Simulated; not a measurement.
# Ba on Mg(0001): change of the work function, part 2 of 4

Aim: the work function of Mg(0001) at several coverages of Ba (fcc site), and the dipole that each adsorbate carries.

Plane-wave DFT, PBE, built-in PAW.

So far, work function, upper face (eV): step 2 (the clean slab) 3.79.

## Step 3: The covered slab, k-mesh 4×4×1, coverage 0.111 ML

System of this step: Ba/Mg(0001). The cell holds 37 atoms: 36 Mg and 1 Ba. Cell: a = 9.630 Å, b = 9.630 Å, c = 29.012 Å, α = 90.0°, β = 90.0°, γ = 60.0°. Vacuum lies along c.

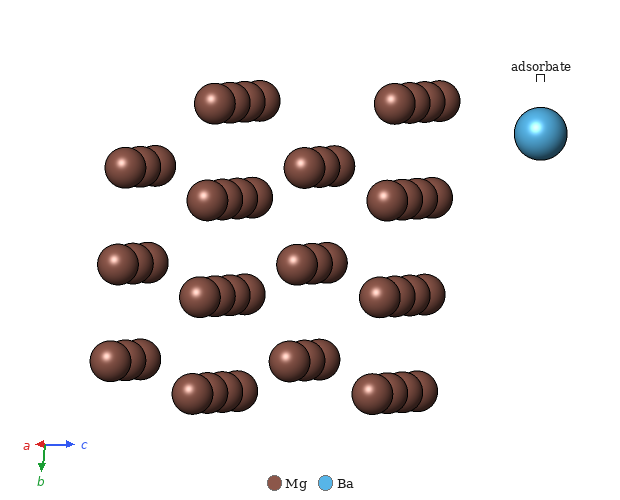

The cell of this step (magnesium brown, barium blue). Some periodic images of atoms are drawn too.

The clean slab as it ended is repeated in the plane and the adsorbate is set on one face; the cell's size fixes the coverage, and the k-mesh shrinks with it to keep the sampling density about even. Adsorbate and upper layers relax, since the dipole depends on the height.

File input.yaml:

```yaml
crystal:
  lattice:
    - [9.6299999999, 0.0, 0.0]
    - [4.815, 8.3398246384, 0.0]
    - [0.0, 0.0, 29.0122193269]
  atoms:
    - { symbol: Mg, position: [0.2222222222, 0.2222222222, 0.310214117] }
    - { symbol: Mg, position: [0.0, 0.0, 0.4000562614] }
    - { symbol: Mg, position: [0.2222222222, 0.2222222222, 0.4900741069] }
    - { symbol: Mg, position: [0.0, 0.0, 0.5807293333] }
    - { symbol: Mg, position: [0.2222222222, 0.5555555556, 0.310214117] }
    - { symbol: Mg, position: [0.0, 0.3333333333, 0.4000562614] }
    - { symbol: Mg, position: [0.2222222222, 0.5555555556, 0.4900741069] }
    - { symbol: Mg, position: [0.0, 0.3333333333, 0.5807293333] }
    - { symbol: Mg, position: [0.2222222222, 0.8888888889, 0.310214117] }
    - { symbol: Mg, position: [0.0, 0.6666666667, 0.4000562614] }
    - { symbol: Mg, position: [0.2222222222, 0.8888888889, 0.4900741069] }
    - { symbol: Mg, position: [0.0, 0.6666666667, 0.5807293333] }
    - { symbol: Mg, position: [0.5555555556, 0.2222222222, 0.310214117] }
    - { symbol: Mg, position: [0.3333333333, 0.0, 0.4000562614] }
    - { symbol: Mg, position: [0.5555555556, 0.2222222222, 0.4900741069] }
    - { symbol: Mg, position: [0.3333333333, 0.0, 0.5807293333] }
    - { symbol: Mg, position: [0.5555555556, 0.5555555556, 0.310214117] }
    - { symbol: Mg, position: [0.3333333333, 0.3333333333, 0.4000562614] }
    - { symbol: Mg, position: [0.5555555556, 0.5555555556, 0.4900741069] }
    - { symbol: Mg, position: [0.3333333333, 0.3333333333, 0.5807293333] }
    - { symbol: Mg, position: [0.5555555556, 0.8888888889, 0.310214117] }
    - { symbol: Mg, position: [0.3333333333, 0.6666666667, 0.4000562614] }
    - { symbol: Mg, position: [0.5555555556, 0.8888888889, 0.4900741069] }
    - { symbol: Mg, position: [0.3333333333, 0.6666666667, 0.5807293333] }
    - { symbol: Mg, position: [0.8888888889, 0.2222222222, 0.310214117] }
    - { symbol: Mg, position: [0.6666666667, 0.0, 0.4000562614] }
    - { symbol: Mg, position: [0.8888888889, 0.2222222222, 0.4900741069] }
    - { symbol: Mg, position: [0.6666666667, 0.0, 0.5807293333] }
    - { symbol: Mg, position: [0.8888888889, 0.5555555556, 0.310214117] }
    - { symbol: Mg, position: [0.6666666667, 0.3333333333, 0.4000562614] }
    - { symbol: Mg, position: [0.8888888889, 0.5555555556, 0.4900741069] }
    - { symbol: Mg, position: [0.6666666667, 0.3333333333, 0.5807293333] }
    - { symbol: Mg, position: [0.8888888889, 0.8888888889, 0.310214117] }
    - { symbol: Mg, position: [0.6666666667, 0.6666666667, 0.4000562614] }
    - { symbol: Mg, position: [0.8888888889, 0.8888888889, 0.4900741069] }
    - { symbol: Mg, position: [0.6666666667, 0.6666666667, 0.5807293333] }
    - { symbol: Ba, position: [0.1111111111, 0.1111111111, 0.689785883] }
kpoints:
  mp_grid: { grid: [4, 4, 1] }
hamiltonian:
  xc: pbe
scf:
  occupations: { method: fermi_dirac, width: 0.1 }
  convergence: { dr2_threshold: 1.0e-08 }
efield:
  axis: 3
  dipole_correction: true
  ramp_position: 0.97
  ramp_width: 0.06
relax:
  f_tol: 0.02
  max_steps: 60
  constraints:
    - { sites: [0, 1, 4, 5, 8, 9, 12, 13, 16, 17, 20, 21, 24, 25, 28, 29, 32, 33] }
output:
  write_potential: true
  write_density: true
  volumetric_format: npy
```

Started as:

```bash
> dft run input.yaml --threads 4 --pin off --max-ram 16384MiB --backend cpu --events-out ev --progress --plain --runs-dir out
```

Numbers of over 12 decimals in the logs are rounded to 6 here.

The program printed:

```text
[...]
Crystal: 37 atoms, lattice volume = 2330.044 Å³
Basis set: ecut = 420 eV, 45427 PW (Γ), exchange–correlation on 144×144×400 points (8 copies of the dense FFT grid, shifted against one another)
Bands: 222, of which v1, the nominal top of the filled ones, is band 185 counted from 1 (184 counted from 0)
Symmetry: 6 space group operations
[...]
k-points: 4 of 16 (time reversal used)
[...]
SCF iter   1: F=—  HF=-75200.919378 eV  |F-HF|=—  |Δ(HF+E_count)|=         —  Δρ=9.46e-4  dr2=2.13e-1  ethr=1.77e-3  p=0.786 e·Å  D=6.10e-2 V/Å  ΔV_dip=-1.77 eV  dr2_dipole=8.07e-2  V_vac-E_F(+/−)=2.02/3.80 eV  ⟨swp⟩=15.5  Hψ=5325  notcnv=0  defer=3
[...]
SCF iter   9: F=-75200.906482 eV  HF=-75200.906482 eV  |F-HF|=4.07e-10  |Δ(HF+E_count)|=   1.23e-8  Δρ=1.94e-7  dr2=1.93e-9  ethr=2.70e-12  p=0.727 e·Å  D=5.64e-2 V/Å  ΔV_dip=-1.64 eV  dr2_dipole=4.85e-11  V_vac-E_F(+/−)=2.10/3.74 eV  ⟨swp⟩=9.8  Hψ=4651  notcnv=0
SCF 1 converged in 9 iterations: F = -75200.906482 eV  dr2 = 1.93e-9
[...]
relax step   1: F+E_penalty+E_count = -75200.90648231 eV  Δ(F+E_penalty+E_count) = +0.000e0 eV  max|allowed force component| = 5.298e-1 eV/Å  Δτ_max = 0.0000 Å  (9 SCF iters, accepted)
[...]
SCF iter   7: F=-75201.005830 eV  HF=-75201.005830 eV  |F-HF|=4.83e-9  |Δ(HF+E_count)|=   1.31e-7  Δρ=4.07e-7  dr2=9.21e-9  ethr=2.70e-12  p=0.752 e·Å  D=5.84e-2 V/Å  ΔV_dip=-1.69 eV  dr2_dipole=9.29e-10  V_vac-E_F(+/−)=2.05/3.74 eV  ⟨swp⟩=8.0  Hψ=5438  notcnv=0
SCF 2 converged in 7 iterations: F = -75201.005830 eV  dr2 = 9.21e-9
relax step   2: F+E_penalty+E_count = -75201.00583016 eV  Δ(F+E_penalty+E_count) = -9.935e-2 eV  max|allowed force component| = 3.793e-1 eV/Å  Δτ_max = 0.1936 Å  (7 SCF iters, accepted)
SCF iter   1: F=—  HF=-75201.059589 eV  |F-HF|=—  |Δ(HF+E_count)|=         —  Δρ=9.69e-4  dr2=8.37e-2  ethr=8.97e-5  p=0.752 e·Å  D=5.84e-2 V/Å  ΔV_dip=-1.69 eV  dr2_dipole=1.17e-2  V_vac-E_F(+/−)=2.06/3.75 eV  ⟨swp⟩=9.0  Hψ=2384  notcnv=0
[...]
SCF iter   8: F=-75201.053088 eV  HF=-75201.053088 eV  |F-HF|=5.24e-10  |Δ(HF+E_count)|=   5.59e-9  Δρ=9.96e-8  dr2=7.41e-10  ethr=2.70e-12  p=0.763 e·Å  D=5.92e-2 V/Å  ΔV_dip=-1.72 eV  dr2_dipole=1.81e-10  V_vac-E_F(+/−)=2.02/3.74 eV  ⟨swp⟩=8.5  Hψ=4544  notcnv=0
SCF 3 converged in 8 iterations: F = -75201.053088 eV  dr2 = 7.41e-10
[...]
relax step   3: F+E_penalty+E_count = -75201.05308764 eV  Δ(F+E_penalty+E_count) = -4.726e-2 eV  max|allowed force component| = 6.973e-2 eV/Å  Δτ_max = 0.1948 Å  (8 SCF iters, accepted)
SCF iter   1: F=—  HF=-75201.061866 eV  |F-HF|=—  |Δ(HF+E_count)|=         —  Δρ=4.43e-4  dr2=2.19e-2  ethr=1.13e-4  p=0.763 e·Å  D=5.92e-2 V/Å  ΔV_dip=-1.72 eV  dr2_dipole=3.20e-3  V_vac-E_F(+/−)=2.03/3.75 eV  ⟨swp⟩=6.2  Hψ=1960  notcnv=0
[...]
SCF iter   7: F=-75201.060951 eV  HF=-75201.060951 eV  |F-HF|=1.24e-9  |Δ(HF+E_count)|=   2.64e-8  Δρ=2.03e-7  dr2=4.06e-9  ethr=2.70e-12  p=0.759 e·Å  D=5.90e-2 V/Å  ΔV_dip=-1.71 eV  dr2_dipole=1.00e-9  V_vac-E_F(+/−)=2.03/3.75 eV  ⟨swp⟩=9.2  Hψ=4842  notcnv=0
SCF 4 converged in 7 iterations: F = -75201.060951 eV  dr2 = 4.06e-9
relax step   4: F+E_penalty+E_count = -75201.06095138 eV  Δ(F+E_penalty+E_count) = -7.864e-3 eV  max|allowed force component| = 1.043e-2 eV/Å  Δτ_max = 0.0717 Å  (7 SCF iters, accepted)
NSCF: frozen V_eff on 4 k-points
[...]
SCF converged after 7 iterations
Free energy (F): -75201.060951 eV
[...]
Internal energy: -75200.433707 eV  (E = F + TS)
E sigma→0 (E₀):  -75200.747329 eV
Entropy (-TS):   -0.627244 eV (-16.953 meV/atom)
Fermi energy:    0.431064 eV
Dipole field:    D = 0.058954 V/Å  (p = 0.759134 e·Å, saw-weighted, corrected)
Work function:   Φ+ = 2.0347 eV   Φ− = 3.7451 eV
[...]
--- Forces (eV/Å), atoms counted from 1 ---
  atom   1  Mg    -0.00408000    -0.00235559    -0.03485020
  atom   2  Mg    -0.01181452    -0.00682112    -0.01164455
  atom   3  Mg    -0.00530792    -0.00306453     0.00671244
  atom   4  Mg     0.00317295     0.00183190     0.01043341
  atom   5  Mg     0.00382000    -0.00220548    -0.02046759
  atom   6  Mg     0.00000000     0.01364223    -0.01164455
  atom   7  Mg    -0.00189688     0.00109516    -0.00355297
  atom   8  Mg    -0.00000000    -0.00366380     0.01043341
  atom   9  Mg     0.00000000     0.00471118    -0.03485020
  atom  10  Mg     0.02545558    -0.01469679     0.03403416
  atom  11  Mg     0.00000000     0.00612905     0.00671244
  atom  12  Mg    -0.00009087     0.00005246     0.00578154
  atom  13  Mg     0.00000000     0.00441096    -0.02046759
  atom  14  Mg     0.01181452    -0.00682112    -0.01164455
  atom  15  Mg    -0.00000000    -0.00219033    -0.00355297
  atom  16  Mg    -0.00317295     0.00183190     0.01043341
  atom  17  Mg    -0.00382000    -0.00220548    -0.02046759
  atom  18  Mg     0.04372153     0.02524264     0.04285051
  atom  19  Mg     0.00189688     0.00109516    -0.00355297
  atom  20  Mg    -0.00240038    -0.00138586     0.00406762
  atom  21  Mg     0.00453646    -0.00261913    -0.02566330
  atom  22  Mg    -0.00000000    -0.05048527     0.04285051
  atom  23  Mg    -0.00101933     0.00058851    -0.00864911
  atom  24  Mg     0.00000000     0.00277172     0.00406762
  atom  25  Mg     0.00408000    -0.00235559    -0.03485020
  atom  26  Mg     0.00000000     0.02939358     0.03403416
  atom  27  Mg     0.00530792    -0.00306453     0.00671244
  atom  28  Mg    -0.00000000    -0.00010492     0.00578154
  atom  29  Mg     0.00000000     0.00523825    -0.02566330
  atom  30  Mg    -0.04372153     0.02524264     0.04285051
  atom  31  Mg    -0.00000000    -0.00117702    -0.00864911
  atom  32  Mg     0.00240038    -0.00138586     0.00406762
  atom  33  Mg    -0.00453646    -0.00261913    -0.02566330
  atom  34  Mg    -0.02545558    -0.01469679     0.03403416
  atom  35  Mg     0.00101933     0.00058851    -0.00864911
  atom  36  Mg     0.00009087     0.00005246     0.00578154
  atom  37  Ba     0.00000000     0.00000000     0.00286867
  max |Σ_I F_I| component: 2.46e-5 eV/Å
--- Band table (eV) ---
  k-point 0: bands = [... 181 lower, 0.1223, 0.1223, 0.7057, 0.7062, 0.7062, 0.7759, 0.7939, 0.7939, ... 33 higher]
  k-point 1: bands = [... 181 lower, 0.2401, 0.2478, 0.3671, 0.4744, 0.4793, 0.7755, 0.8382, 0.8736, ... 33 higher]
  k-point 2: bands = [... 181 lower, -0.1813, 0.4553, 0.4770, 0.5157, 0.5252, 0.5588, 0.6773, 0.7165, ... 33 higher]
  k-point 3: bands = [... 181 lower, -0.2102, -0.0235, 0.0295, 0.1015, 0.1881, 0.4122, 0.4419, 0.8302, ... 33 higher]
--- Relaxed structure (4 steps of the walk, 4 accepted, 0 SCFs on fresh bases) ---
  F+E_penalty+E_count = -75201.06095138 eV   max|allowed force component| = 1.043e-2 eV/Å
  atoms:
    - { symbol: Mg, position: [0.222222, 0.222222, 0.310214] }
    - { symbol: Mg, position: [1.1111101403313757e-11, 1.1111101403313757e-11, 0.4000562614] }
    - { symbol: Mg, position: [0.223846, 0.223846, 0.487857] }
    - { symbol: Mg, position: [-0.00271197, -0.00271197, 0.573801] }
    - { symbol: Mg, position: [0.222222, 0.555556, 0.310214] }
    - { symbol: Mg, position: [1.1111084274872951e-11, 0.333333, 0.4000562614] }
    - { symbol: Mg, position: [0.222485, 0.555424, 0.491878] }
    - { symbol: Mg, position: [-0.00271197, 0.338757, 0.573801] }
    - { symbol: Mg, position: [0.222222, 0.888889, 0.310214] }
    - { symbol: Mg, position: [-2.2222224060897133e-11, 0.666667, 0.4000562614] }
    - { symbol: Mg, position: [0.223846, 0.885642, 0.487857] }
    - { symbol: Mg, position: [-0.00111249, 0.667223, 0.581961] }
    - { symbol: Mg, position: [0.555556, 0.222222, 0.310214] }
    - { symbol: Mg, position: [0.333333, 1.1111101403313757e-11, 0.4000562614] }
    - { symbol: Mg, position: [0.555424, 0.222485, 0.491878] }
    - { symbol: Mg, position: [0.338757, -0.00271197, 0.573801] }
    - { symbol: Mg, position: [0.555556, 0.555556, 0.310214] }
    - { symbol: Mg, position: [0.333333, 0.333333, 0.4000562614] }
    - { symbol: Mg, position: [0.555424, 0.555424, 0.491878] }
    - { symbol: Mg, position: [0.331177, 0.331177, 0.584001] }
    - { symbol: Mg, position: [0.555556, 0.888889, 0.310214] }
    - { symbol: Mg, position: [0.333333, 0.666667, 0.4000562614] }
    - { symbol: Mg, position: [0.558585, 0.887374, 0.488851] }
    - { symbol: Mg, position: [0.331177, 0.670979, 0.584001] }
    - { symbol: Mg, position: [0.888889, 0.222222, 0.310214] }
    - { symbol: Mg, position: [0.666667, -2.222223468803194e-11, 0.4000562614] }
    - { symbol: Mg, position: [0.885642, 0.223846, 0.487857] }
    - { symbol: Mg, position: [0.667223, -0.00111249, 0.581961] }
    - { symbol: Mg, position: [0.888889, 0.555556, 0.310214] }
    - { symbol: Mg, position: [0.666667, 0.333333, 0.4000562614] }
    - { symbol: Mg, position: [0.887374, 0.558585, 0.488851] }
    - { symbol: Mg, position: [0.670979, 0.331177, 0.584001] }
    - { symbol: Mg, position: [0.888889, 0.888889, 0.310214] }
    - { symbol: Mg, position: [0.666667, 0.666667, 0.4000562614] }
    - { symbol: Mg, position: [0.887374, 0.887374, 0.488851] }
    - { symbol: Mg, position: [0.667223, 0.667223, 0.581961] }
    - { symbol: Ba, position: [0.111111, 0.111111, 0.674001] }
```

It took 4.6 min on 4 threads of Arm Neoverse V1, shared host; peak memory 8.3 GiB.

Relaxation path:

| step | energy less that of the first step (eV) | largest force component (eV/Å) |
| --- | --- | --- |
| 1 | 0.0000 | 0.5298 |
| 2 | -0.0993 | 0.3793 |
| 3 | -0.1466 | 0.0697 |
| 4 | -0.1545 | 0.0104 |

Forces are held to the 6 operations that the run works with; a distortion that breaks them can't arise in this run.

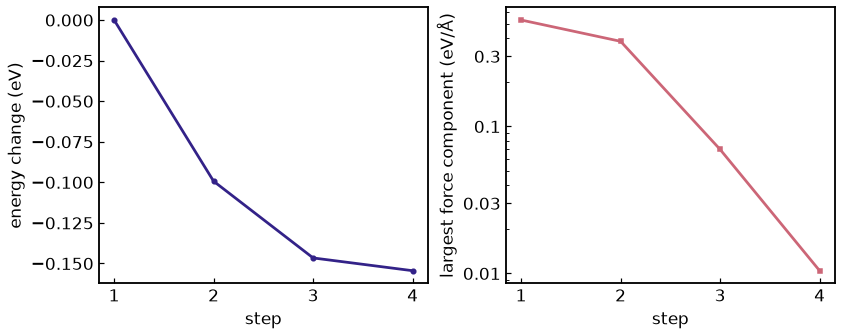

Energy and largest force along the relaxation.

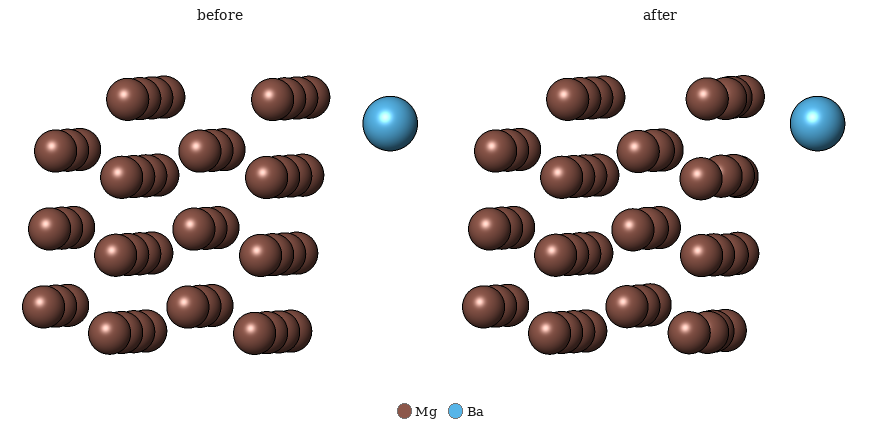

Before and after, at one scale.

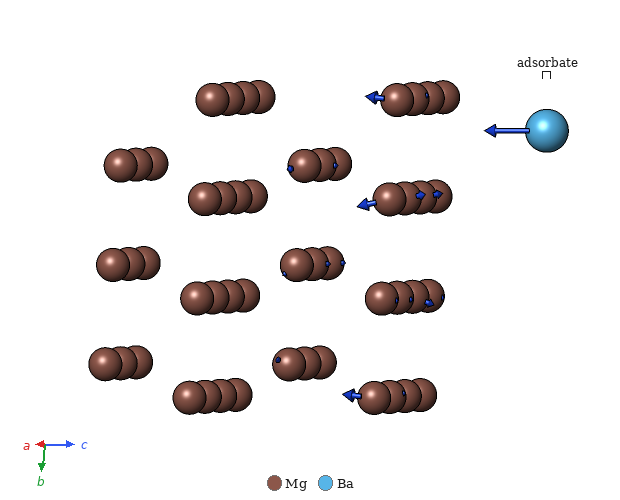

Displacements in the relaxation, exaggerated; the longest in the cell stands for 0.46 Å. Some periodic images of atoms are drawn too.

The atoms that moved most (Å):

| atom | dx | dy | dz | length |
| --- | --- | --- | --- | --- |
| Ba37 | 0.000 | 0.000 | -0.458 | 0.458 |
| Mg4 | -0.039 | -0.023 | -0.201 | 0.206 |
| Mg16 | 0.039 | -0.023 | -0.201 | 0.206 |
| Mg8 | 0.000 | 0.045 | -0.201 | 0.206 |
| Mg20 | -0.031 | -0.018 | 0.095 | 0.102 |
| Mg24 | 0.000 | 0.036 | 0.095 | 0.102 |
| Mg32 | 0.031 | -0.018 | 0.095 | 0.102 |
| Mg11 | 0.000 | -0.027 | -0.064 | 0.070 |

Final coordinates:

```xyz
37
Lattice="9.6300 0.0000 0.0000 4.8150 8.3398 0.0000 0.0000 0.0000 29.0122" Properties=species:S:1:pos:R:3
Mg    3.2100    1.8533    9.0000
Mg    0.0000    0.0000   11.6065
Mg    3.2335    1.8668   14.1538
Mg   -0.0392   -0.0226   16.6472
Mg    4.8150    4.6332    9.0000
Mg    1.6050    2.7799   11.6065
Mg    4.8169    4.6321   14.2705
Mg    1.6050    2.8252   16.6472
Mg    6.4200    7.4132    9.0000
Mg    3.2100    5.5599   11.6065
Mg    6.4200    7.3861   14.1538
Mg    3.2020    5.5645   16.8840
Mg    6.4200    1.8533    9.0000
Mg    3.2100    0.0000   11.6065
Mg    6.4200    1.8555   14.2705
Mg    3.2492   -0.0226   16.6472
Mg    8.0250    4.6332    9.0000
Mg    4.8150    2.7799   11.6065
Mg    8.0231    4.6321   14.2705
Mg    4.7839    2.7620   16.9432
Mg    9.6300    7.4132    9.0000
Mg    6.4200    5.5599   11.6065
Mg    9.6519    7.4005   14.1827
Mg    6.4200    5.5958   16.9432
Mg    9.6300    1.8533    9.0000
Mg    6.4200    0.0000   11.6065
Mg    9.6065    1.8668   14.1538
Mg    6.4200   -0.0093   16.8840
Mg   11.2350    4.6332    9.0000
Mg    8.0250    2.7799   11.6065
Mg   11.2350    4.6585   14.1827
Mg    8.0561    2.7620   16.9432
Mg   12.8400    7.4132    9.0000
Mg    9.6300    5.5599   11.6065
Mg   12.8181    7.4005   14.1827
Mg    9.6380    5.5645   16.8840
Ba    1.6050    0.9266   19.5543
```

This step gave:

```
energy at zero smearing        : -75200.7473 eV
work function, upper face      : 2.035 eV
work function, lower face      : 3.745 eV
dipole along the normal        : 0.7591 e·Å
step between the vacuum levels : -1.710 eV
```

Running mean over 2.60652 Å of the planar mean; the ramp of the sawtooth is left out. Table of electron's electrostatic potential energy less the Fermi level by z:

| z (Å) | electron's electrostatic potential energy less the Fermi level (eV) |
| --- | --- |
| 5.0 | 3.73 |
| 7.5 | 0.658 |
| 10.0 | -4.04 |
| 12.5 | -4.05 |
| 15.0 | -4.02 |
| 17.5 | -3.44 |
| 20.0 | 0.966 |
| 22.5 | 1.98 |
| 25.0 | 2.03 |

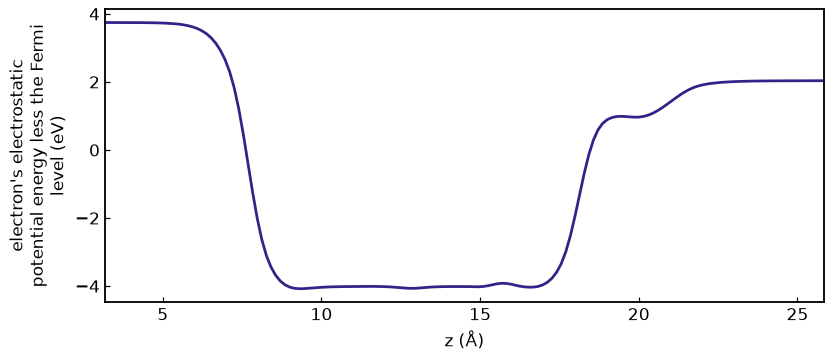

Electron's electrostatic potential energy less the Fermi level against z.

The relaxation took 4 steps and lowered the energy by 0.15 eV; the largest force on the free atoms ends at 0.010 eV/Å.

The covered face has 2.03 eV, -1.75 eV against the clean one; the bare back face has moved by -0.05 eV, a measure of how thin the slab is.

(Continued in part 3 of 4.)

[Logs are printed without paths, hosts, clocks, repeated set-up lines and the standing remarks that a program may print on its own settings, such as how far it seeks lower states.]

[Hosts, paths, dates, database ids (printed as entryN), source tags and the programs' standing remarks are cut or masked in the printed files.]

[Maps of the electrostatic potential energy from the program leave out the sawtooth potential of an applied field or a dipole correction, so their vacuum need not be flat; planar profiles and work functions include it.]
